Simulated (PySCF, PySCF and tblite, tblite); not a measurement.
# C₃H₉N: conformers and averaged spectra

Aim: find the conformers of C₃H₉N (`CCNC`), weigh them, and average their properties.

Programs: PySCF 2.14.0 with density-fitted response routines of our own, and tblite 0.8.0. All values are computed, except where a source is named. Atoms count from 0 throughout.

## 1. The starting structure

13 atoms, charge 0, multiplicity 1; geometry from: MMFF94s geometry.

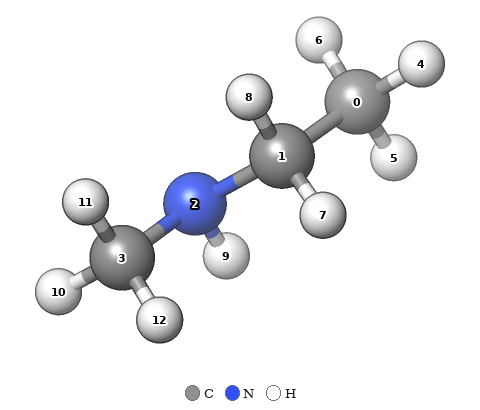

The starting geometry (carbon grey, nitrogen blue, hydrogen white), atoms numbered.

## 2. GFN2-xTB relaxation, conformer 1

The job: settings as JSON, then the geometry in Å.

```
{"job": {"xc": "GFN2-xTB", "basis": "xTB", "kind": "relax"}, "charge": 0, "multiplicity": 1}
C     -1.837100    -0.217600     0.056500
C     -0.476900     0.441100     0.095800
N      0.575200    -0.592300     0.018600
C      1.893700     0.015500     0.033600
H     -2.628400     0.546300     0.142000
H     -2.000800    -0.757400    -0.885100
H     -1.978600    -0.916200     0.881600
H     -0.377400     1.153300    -0.718900
H     -0.370100     0.989200     1.046200
H      0.446500    -1.117200    -0.845500
H      2.646900    -0.783400    -0.018700
H      2.059900     0.552900     0.976300
H      2.042700     0.686400    -0.794600
```

Started as:

```sh
$ OMP_NUM_THREADS=1 python ens_run.py task.json out
```

One launch serves the whole session.

What it wrote:

```text
step      E/eV     max force
  0    -378.72833    0.983
  1    -378.76545    0.368
  2    -378.77064    0.203
  3    -378.77617    0.139
  4    -378.77767    0.115
  5    -378.77877    0.111
  6    -378.77959    0.092
  7    -378.78053    0.076
  8    -378.78106    0.049
  9    -378.78131    0.041
 10    -378.78144    0.037
 11    -378.78144    0.037
 12    -378.78150    0.030
 13    -378.78163    0.024
 14    -378.78168    0.024
 15    -378.78174    0.022
 16    -378.78179    0.021
 17    -378.78187    0.027
 18    -378.78195    0.024
 19    -378.78204    0.025
 20    -378.78212    0.030
 21    -378.78222    0.029
 22    -378.78231    0.029
 23    -378.78237    0.018
 24    -378.78239    0.012
 25    -378.78241    0.010
 26    -378.78243    0.013
 27    -378.78245    0.012
 28    -378.78246    0.006
 29    -378.78247    0.007
 30    -378.78247    0.009
 31    -378.78248    0.010
 32    -378.78249    0.010
 33    -378.78250    0.008
 34    -378.78250    0.009
 35    -378.78251    0.008
 36    -378.78252    0.008
 37    -378.78253    0.008
 38    -378.78254    0.008
 39    -378.78255    0.008
 40    -378.78256    0.009
 41    -378.78257    0.008
 42    -378.78257    0.006
 43    -378.78258    0.005
 44    -378.78258    0.005
 45    -378.78258    0.004
 46    -378.78258    0.002
```

The energy fell by 0.054 eV, and the atoms moved 0.03 Å (root mean square).

GFN2-xTB relaxation, conformer 2:

The job: settings as JSON, then the geometry in Å.

```
{"job": {"xc": "GFN2-xTB", "basis": "xTB", "kind": "relax"}, "charge": 0, "multiplicity": 1}
C     -1.408500     0.408700     0.373400
C     -0.613300    -0.722400    -0.242100
N      0.639200    -0.288200    -0.868100
C      1.653100     0.108300     0.080200
H     -0.893700     0.878300     1.219900
H     -1.640600     1.182500    -0.374100
H     -2.371400     0.034500     0.748000
H     -0.396400    -1.488300     0.528600
H     -1.217100    -1.215400    -0.998900
H      0.431800     0.497000    -1.490800
H      2.573400     0.344400    -0.448500
H      1.880400    -0.723100     0.777500
H      1.358700     0.984200     0.677300
```

What it wrote:

```text
step      E/eV     max force
  0    -378.74090    0.989
  1    -378.76538    0.263
  2    -378.77153    0.233
  3    -378.77851    0.175
  4    -378.78070    0.126
  5    -378.78212    0.139
  6    -378.78323    0.124
  7    -378.78429    0.087
  8    -378.78494    0.057
  9    -378.78534    0.056
 10    -378.78564    0.044
 11    -378.78593    0.051
 12    -378.78617    0.045
 13    -378.78635    0.037
 14    -378.78635    0.037
 15    -378.78644    0.030
 16    -378.78664    0.021
 17    -378.78669    0.023
 18    -378.78685    0.023
 19    -378.78691    0.019
 20    -378.78698    0.021
 21    -378.78704    0.021
 22    -378.78711    0.019
 23    -378.78715    0.015
 24    -378.78718    0.014
 25    -378.78721    0.015
 26    -378.78724    0.014
 27    -378.78727    0.014
 28    -378.78730    0.012
 29    -378.78731    0.010
 30    -378.78732    0.009
 31    -378.78733    0.007
 32    -378.78734    0.008
 33    -378.78735    0.009
 34    -378.78736    0.012
 35    -378.78738    0.012
 36    -378.78741    0.013
 37    -378.78743    0.014
 38    -378.78747    0.017
 39    -378.78751    0.020
 40    -378.78757    0.022
 41    -378.78762    0.019
 42    -378.78766    0.013
 43    -378.78769    0.014
 44    -378.78771    0.014
 45    -378.78773    0.008
 46    -378.78773    0.007
 47    -378.78774    0.007
 48    -378.78774    0.007
 49    -378.78775    0.008
 50    -378.78776    0.008
 51    -378.78777    0.005
 52    -378.78777    0.005
 53    -378.78777    0.005
 54    -378.78778    0.004
 55    -378.78778    0.003
```

Gain 0.047 eV; displacement 0.05 Å root mean square.

GFN2-xTB relaxation, conformer 3:

The job: settings as JSON, then the geometry in Å.

```
{"job": {"xc": "GFN2-xTB", "basis": "xTB", "kind": "relax"}, "charge": 0, "multiplicity": 1}
C      1.436100     0.581800     0.333800
C      0.665200    -0.497100    -0.425500
N     -0.655400    -0.084000    -0.841000
C     -1.593700     0.067200     0.262000
H      1.471500     1.508500    -0.241400
H      0.962500     0.806900     1.299500
H      2.456100     0.262100     0.521800
H      1.250800    -0.749100    -1.310400
H      0.621200    -1.418700     0.188500
H     -1.039400    -0.781800    -1.482800
H     -1.678800    -0.870100     0.843700
H     -2.591400     0.298400    -0.115800
H     -1.309100     0.876400     0.950000
```

What it wrote:

```text
step      E/eV     max force
  0    -378.70254    0.566
  1    -378.71743    0.325
  2    -378.72458    0.189
  3    -378.73099    0.212
  4    -378.73462    0.161
  5    -378.73658    0.137
  6    -378.73776    0.127
  7    -378.73880    0.090
  8    -378.73945    0.058
  9    -378.73978    0.046
 10    -378.74003    0.045
 11    -378.74034    0.054
 12    -378.74067    0.051
 13    -378.74093    0.040
 14    -378.74109    0.029
 15    -378.74109    0.029
 16    -378.74115    0.026
 17    -378.74133    0.020
 18    -378.74136    0.022
 19    -378.74147    0.022
 20    -378.74153    0.024
 21    -378.74161    0.026
 22    -378.74167    0.028
 23    -378.74172    0.025
 24    -378.74178    0.021
 25    -378.74183    0.018
 26    -378.74189    0.021
 27    -378.74194    0.025
 28    -378.74200    0.024
 29    -378.74205    0.018
 30    -378.74209    0.013
 31    -378.74212    0.014
 32    -378.74213    0.009
 33    -378.74214    0.011
 34    -378.74215    0.009
 35    -378.74216    0.009
 36    -378.74217    0.008
 37    -378.74217    0.009
 38    -378.74219    0.009
 39    -378.74220    0.012
 40    -378.74221    0.013
 41    -378.74223    0.008
 42    -378.74224    0.007
 43    -378.74224    0.007
 44    -378.74225    0.005
 45    -378.74225    0.004
```

Gain 0.040 eV; displacement 0.04 Å root mean square.

## 3. DFT optimisation, start 1: PBE0-D3(BJ)/def2-SVP

The job: settings as JSON, then the geometry in Å.

```
{"job": {"kind": "geom", "xc": "PBE0", "basis": "def2-SVP", "d3": "d3bj", "grid": 1, "maxiter": 40}, "charge": 0, "multiplicity": 1}
C     -1.851605    -0.216665     0.051142
C     -0.480274     0.442355     0.087021
N      0.566083    -0.561733     0.038715
C      1.799373    -0.126807     0.657446
H     -2.632401     0.531143     0.163114
H     -2.001658    -0.736028    -0.893406
H     -1.934564    -0.939024     0.858477
H     -0.397319     1.172866    -0.739860
H     -0.359164     0.992329     1.025969
H      0.740826    -0.816373    -0.929886
H      2.544505    -0.913987     0.557229
H      1.615300     0.044946     1.718660
H      2.205343     0.802387     0.225913
```

What it wrote:

```text
step      E/eV     max force
  0     -4738.61877   0.7308
  1     -4738.68103   0.2931
  2     -4738.69406   0.5288
  3     -4738.70044   0.3820
  4     -4738.70882   0.3040
  5     -4738.71429   0.2671
  6     -4738.71332   0.2972
  7     -4738.71642   0.1241
  8     -4738.71655   0.1410
  9     -4738.71703   0.0156
```

It took 34 s on 1 thread of AMD EPYC 7B13, shared host; peak memory 0.4 GiB.

The energy fell by 0.098 eV, and the atoms moved 0.27 Å (root mean square).

## 4. DFT optimisation, start 2: PBE0-D3(BJ)/def2-SVP

The job: settings as JSON, then the geometry in Å.

```
{"job": {"kind": "geom", "xc": "PBE0", "basis": "def2-SVP", "d3": "d3bj", "grid": 1, "maxiter": 40}, "charge": 0, "multiplicity": 1}
C     -1.435936     0.409238     0.397310
C     -0.616039    -0.711657    -0.251354
N      0.640903    -0.306341    -0.848693
C      1.654491     0.123645     0.092158
H     -0.895037     0.856786     1.227935
H     -1.657950     1.186485    -0.332466
H     -2.374427     0.012083     0.775135
H     -0.390442    -1.479636     0.494106
H     -1.210555    -1.175571    -1.044495
H      0.473446     0.427056    -1.531561
H      2.577355     0.311732    -0.455400
H      1.832252    -0.684331     0.802165
H      1.397549     1.030998     0.657432
```

What it wrote:

```text
step      E/eV     max force
  0     -4738.64059   0.7969
  1     -4738.67568   0.2205
  2     -4738.67704   0.0149
```

Wall time 10 s (1 thread of AMD EPYC 7B13, shared host); peak memory 0.4 GiB.

The energy fell by 0.036 eV, and the atoms moved 0.03 Å (root mean square).

## 5. DFT optimisation, start 3: PBE0-D3(BJ)/def2-SVP

The job: settings as JSON, then the geometry in Å.

```
{"job": {"kind": "geom", "xc": "PBE0", "basis": "def2-SVP", "d3": "d3bj", "grid": 1, "maxiter": 40}, "charge": 0, "multiplicity": 1}
C      1.431006     0.583224     0.335391
C      0.671704    -0.513646    -0.404501
N     -0.646233    -0.061290    -0.819165
C     -1.598376     0.048674     0.267497
H      1.417197     1.496827    -0.252416
H      0.983746     0.784796     1.304867
H      2.462462     0.277080     0.491122
H      1.225027    -0.776028    -1.310129
H      0.618357    -1.413983     0.235128
H     -1.012606    -0.702658    -1.515987
H     -1.679312    -0.870622     0.869551
H     -2.578108     0.284420    -0.143986
H     -1.299252     0.863692     0.924899
```

What it wrote:

```text
step      E/eV     max force
  0     -4738.65181   0.7865
  1     -4738.68275   0.2359
  2     -4738.68145   0.1041
  3     -4738.68514   0.0263
  4     -4738.68534   0.0073
```

It took 17 s on 1 thread of AMD EPYC 7B13, shared host; peak memory 0.4 GiB.

The energy fell by 0.034 eV, and the atoms moved 0.04 Å (root mean square).

## 6. Shieldings, conformer 1: mPW1PW91/pcSseg-2

The job: settings as JSON, then the geometry in Å.

```
{"job": {"xc": "mPW1PW91", "basis": "pcSseg-2", "kind": "nmr", "pop": true}, "charge": 0, "multiplicity": 1}
C     -1.853699    -0.196894    -0.052128
C     -0.500955     0.409475     0.265932
N      0.539714    -0.590228     0.257883
C      1.851448    -0.081180     0.562130
H     -2.650124     0.561195    -0.012419
H     -1.865074    -0.635342    -1.064268
H     -2.093579    -0.998359     0.662765
H     -0.295405     1.254386    -0.433448
H     -0.528451     0.862812     1.273564
H      0.546631    -1.071354    -0.639116
H      2.597556    -0.887083     0.489110
H      1.877388     0.291565     1.600478
H      2.188996     0.756417    -0.089950
```

What it wrote:

```text
coarse grid: 9904 points
cycle   1  E = -174.4652658050  dE =  1.501e-01  |g| = 3.797e-01  |ddm| = 2.145e+00
cycle   2  E = -174.4527295589  dE =  1.254e-02  |g| = 4.528e-01  |ddm| = 7.093e-01
cycle   3  E = -174.5022558735  dE = -4.953e-02  |g| = 5.307e-02  |ddm| = 4.147e-01
cycle   4  E = -174.5026960552  dE = -4.402e-04  |g| = 2.420e-02  |ddm| = 4.406e-02
cycle   5  E = -174.5028169701  dE = -1.209e-04  |g| = 3.678e-03  |ddm| = 1.624e-02
cycle   6  E = -174.5028196217  dE = -2.652e-06  |g| = 9.140e-04  |ddm| = 2.702e-03
final grid: 92968 points
cycle   7  E = -174.5065414867  dE = -8.479e-05  |g| = 6.248e-03  |ddm| = 4.044e-02
cycle   8  E = -174.5065377508  dE =  3.736e-06  |g| = 7.389e-03  |ddm| = 1.023e-02
cycle   9  E = -174.5065512872  dE = -1.354e-05  |g| = 6.238e-04  |ddm| = 5.515e-03
cycle  10  E = -174.5065513471  dE = -5.992e-08  |g| = 3.215e-04  |ddm| = 5.818e-04
cycle  11  E = -174.5065513678  dE = -2.065e-08  |g| = 4.253e-05  |ddm| = 2.096e-04
cycle  12  E = -174.5065513681  dE = -3.403e-10  |g| = 1.477e-05  |ddm| = 4.097e-05
converged SCF energy = -174.5065513681

GIAO shielding tensors (ppm)
atom      isotropic    diamagn.    paramagn.     s11        s22        s33       span
  0 C      165.049     239.487     -74.438    150.916    160.419    183.812     32.896
  1 C      132.534     241.868    -109.334    110.284    122.689    164.629     54.345
  2 N      211.275     315.966    -104.692    174.475    214.876    244.474     69.999
  3 C      143.730     239.923     -96.192    117.788    130.562    182.841     65.054
  4 H       30.149      28.096       2.053     26.272     27.508     36.668     10.396
  5 H       30.467      29.771       0.696     26.875     28.683     35.842      8.967
  6 H       30.002      28.672       1.330     26.470     28.014     35.520      9.050
  7 H       28.654      31.440      -2.786     24.912     27.569     33.482      8.570
  8 H       28.924      31.041      -2.117     25.071     28.394     33.306      8.236
  9 H       31.571      34.083      -2.512     22.589     32.660     39.464     16.875
 10 H       28.569      28.089       0.480     24.413     26.487     34.807     10.394
 11 H       28.954      29.096      -0.141     25.073     27.141     34.649      9.577
 12 H       28.880      29.466      -0.586     24.922     26.636     35.083     10.161
```

Run time: 33 s. Hardware: 1 thread of AMD EPYC 7B13, shared host; peak memory 1.2 GiB.

This run: HOMO -6.39 eV, LUMO 0.65 eV; dipole 0.87 D.

## 7. Single-point energy, conformer 1: PBE0/def2-TZVP

The job, as its differences from that of step 6:

```diff
@@ -1,2 +1,2 @@
-{"job": {"xc": "mPW1PW91", "basis": "pcSseg-2", "kind": "nmr", "pop": true}, "charge": 0, "multiplicity": 1}
+{"job": {"xc": "PBE0", "basis": "def2-TZVP", "kind": "sp"}, "charge": 0, "multiplicity": 1}
 C     -1.853699    -0.196894    -0.052128
```

What it wrote:

```text
coarse grid: 9904 points
cycle   1  E = -174.3023658451  dE =  1.562e-01  |g| = 3.704e-01  |ddm| = 2.290e+00
cycle   2  E = -174.2904631446  dE =  1.190e-02  |g| = 4.444e-01  |ddm| = 8.075e-01
cycle   3  E = -174.3379853262  dE = -4.752e-02  |g| = 4.890e-02  |ddm| = 4.792e-01
cycle   4  E = -174.3383339832  dE = -3.487e-04  |g| = 2.579e-02  |ddm| = 4.768e-02
cycle   5  E = -174.3384702290  dE = -1.362e-04  |g| = 3.280e-03  |ddm| = 1.836e-02
cycle   6  E = -174.3384723882  dE = -2.159e-06  |g| = 8.744e-04  |ddm| = 2.785e-03
final grid: 92968 points
cycle   7  E = -174.3275842037  dE = -5.570e-05  |g| = 7.955e-03  |ddm| = 4.541e-02
cycle   8  E = -174.3275778245  dE =  6.379e-06  |g| = 9.429e-03  |ddm| = 1.467e-02
cycle   9  E = -174.3275996001  dE = -2.178e-05  |g| = 7.911e-04  |ddm| = 8.212e-03
cycle  10  E = -174.3275997172  dE = -1.171e-07  |g| = 2.719e-04  |ddm| = 7.309e-04
cycle  11  E = -174.3275997318  dE = -1.457e-08  |g| = 4.067e-05  |ddm| = 1.851e-04
cycle  12  E = -174.3275997321  dE = -3.242e-10  |g| = 1.660e-05  |ddm| = 4.440e-05
converged SCF energy = -174.3275997321
```

Run time: 6.3 s. Hardware: 1 thread of AMD EPYC 7B13, shared host; peak memory 0.79 GiB.

This run: HOMO -6.33 eV, LUMO 1.21 eV; dipole 0.85 D.

## 8. Shieldings, conformer 2: mPW1PW91/pcSseg-2

The job: settings as JSON, then the geometry in Å.

```
{"job": {"xc": "mPW1PW91", "basis": "pcSseg-2", "kind": "nmr", "pop": false}, "charge": 0, "multiplicity": 1}
C     -1.432504     0.404011     0.403332
C     -0.621262    -0.704116    -0.264284
N      0.646930    -0.319845    -0.843260
C      1.650283     0.132414     0.087119
H     -0.892311     0.859690     1.247980
H     -1.669140     1.207308    -0.314668
H     -2.386704     0.015498     0.793200
H     -0.424538    -1.506880     0.469723
H     -1.230111    -1.171048    -1.057819
H      0.504360     0.369594    -1.577712
H      2.589548     0.338135    -0.448762
H      1.865275    -0.666975     0.816020
H      1.395783     1.042700     0.671402
```

What it wrote:

```text
coarse grid: 9904 points
cycle   1  E = -174.4627324337  dE =  1.409e-01  |g| = 3.808e-01  |ddm| = 2.145e+00
cycle   2  E = -174.4526336482  dE =  1.010e-02  |g| = 4.425e-01  |ddm| = 7.290e-01
cycle   3  E = -174.4999045923  dE = -4.727e-02  |g| = 5.239e-02  |ddm| = 4.288e-01
cycle   4  E = -174.5003470646  dE = -4.425e-04  |g| = 2.167e-02  |ddm| = 4.613e-02
cycle   5  E = -174.5004403228  dE = -9.326e-05  |g| = 5.795e-03  |ddm| = 1.616e-02
cycle   6  E = -174.5004473346  dE = -7.012e-06  |g| = 7.971e-04  |ddm| = 4.530e-03
final grid: 92968 points
cycle   7  E = -174.5043898322  dE = -8.591e-05  |g| = 6.193e-03  |ddm| = 3.964e-02
cycle   8  E = -174.5043866514  dE =  3.181e-06  |g| = 7.139e-03  |ddm| = 1.070e-02
cycle   9  E = -174.5043993493  dE = -1.270e-05  |g| = 5.170e-04  |ddm| = 5.544e-03
cycle  10  E = -174.5043993874  dE = -3.809e-08  |g| = 3.002e-04  |ddm| = 5.857e-04
cycle  11  E = -174.5043994048  dE = -1.747e-08  |g| = 6.097e-05  |ddm| = 1.973e-04
cycle  12  E = -174.5043994056  dE = -7.462e-10  |g| = 9.697e-06  |ddm| = 4.847e-05
converged SCF energy = -174.5043994056

GIAO shielding tensors (ppm)
atom      isotropic    diamagn.    paramagn.     s11        s22        s33       span
  0 C      168.018     243.565     -75.547    144.810    174.389    184.855     40.045
  1 C      134.494     239.803    -105.310    112.355    126.138    164.989     52.633
  2 N      218.974     314.945     -95.971    182.242    204.638    270.043     87.800
  3 C      147.729     241.274     -93.544    126.606    134.161    182.421     55.815
  4 H       29.573      31.096      -1.523     25.152     29.392     34.174      9.021
  5 H       30.897      30.441       0.456     27.531     28.548     36.613      9.082
  6 H       30.432      29.112       1.319     26.473     27.943     36.878     10.405
  7 H       28.794      30.458      -1.664     23.909     28.909     33.563      9.654
  8 H       28.287      29.283      -0.996     22.554     28.406     33.902     11.348
  9 H       31.592      32.968      -1.375     23.078     31.260     40.440     17.362
 10 H       28.714      28.297       0.418     24.611     26.661     34.872     10.261
 11 H       29.352      29.582      -0.230     25.684     27.171     35.200      9.516
 12 H       28.495      30.700      -2.205     23.693     27.426     34.366     10.672
```

Wall time 30 s (1 thread of AMD EPYC 7B13, shared host); peak memory 0.94 GiB.

Key values: HOMO -6.29 eV, LUMO 0.59 eV; dipole 0.92 D.

## 9. Single-point energy, conformer 2: PBE0/def2-TZVP

The job, as its differences from that of step 8:

```diff
@@ -1,2 +1,2 @@
-{"job": {"xc": "mPW1PW91", "basis": "pcSseg-2", "kind": "nmr", "pop": false}, "charge": 0, "multiplicity": 1}
+{"job": {"xc": "PBE0", "basis": "def2-TZVP", "kind": "sp"}, "charge": 0, "multiplicity": 1}
 C     -1.432504     0.404011     0.403332
```

What it wrote:

```text
coarse grid: 9904 points
cycle   1  E = -174.2998662206  dE =  1.471e-01  |g| = 3.716e-01  |ddm| = 2.290e+00
cycle   2  E = -174.2902326106  dE =  9.634e-03  |g| = 4.350e-01  |ddm| = 8.713e-01
cycle   3  E = -174.3356947127  dE = -4.546e-02  |g| = 4.781e-02  |ddm| = 5.221e-01
cycle   4  E = -174.3360494795  dE = -3.548e-04  |g| = 2.287e-02  |ddm| = 4.719e-02
cycle   5  E = -174.3361536164  dE = -1.041e-04  |g| = 5.359e-03  |ddm| = 1.858e-02
cycle   6  E = -174.3361597300  dE = -6.114e-06  |g| = 7.530e-04  |ddm| = 4.422e-03
final grid: 92968 points
cycle   7  E = -174.3254151123  dE = -5.438e-05  |g| = 7.927e-03  |ddm| = 4.478e-02
cycle   8  E = -174.3254093263  dE =  5.786e-06  |g| = 9.233e-03  |ddm| = 1.581e-02
cycle   9  E = -174.3254302908  dE = -2.096e-05  |g| = 6.523e-04  |ddm| = 8.479e-03
cycle  10  E = -174.3254303662  dE = -7.547e-08  |g| = 2.866e-04  |ddm| = 7.439e-04
cycle  11  E = -174.3254303822  dE = -1.591e-08  |g| = 5.408e-05  |ddm| = 2.063e-04
cycle  12  E = -174.3254303828  dE = -6.109e-10  |g| = 1.124e-05  |ddm| = 5.247e-05
converged SCF energy = -174.3254303828
```

Wall time 8 s (1 thread of AMD EPYC 7B13, shared host); peak memory 0.8 GiB.

This run: HOMO -6.23 eV, LUMO 1.17 eV; dipole 0.90 D.

(Continued in part 2 of 4.)
